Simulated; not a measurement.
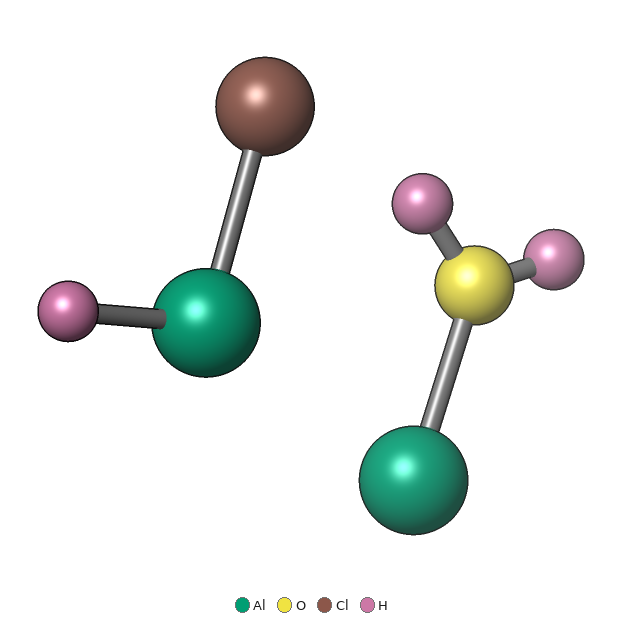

The computed structure is the end point of a PBE0-D4/def2-TZVP optimisation. No frequency run is at hand to confirm it as a minimum. Level of theory: RKS PBE0-D4/def2-TZVPP.

Computed properties:

The species is Al₂ClH₃O.
- HOMO energy (Kohn–Sham orbital): −4.99 eV
- LUMO energy (Kohn–Sham orbital): −2.18 eV
- HOMO–LUMO gap: 2.81 eV
- dispersion correction: −14.7 kJ/mol

Time and hardware: a run of the PBE0-D4/def2-TZVPP calculation behind this (7 atoms in its input) took 2.9 s (wall time) on 2 threads of Arm Neoverse V2. The host was shared, so the time is rough. The program was a development build.
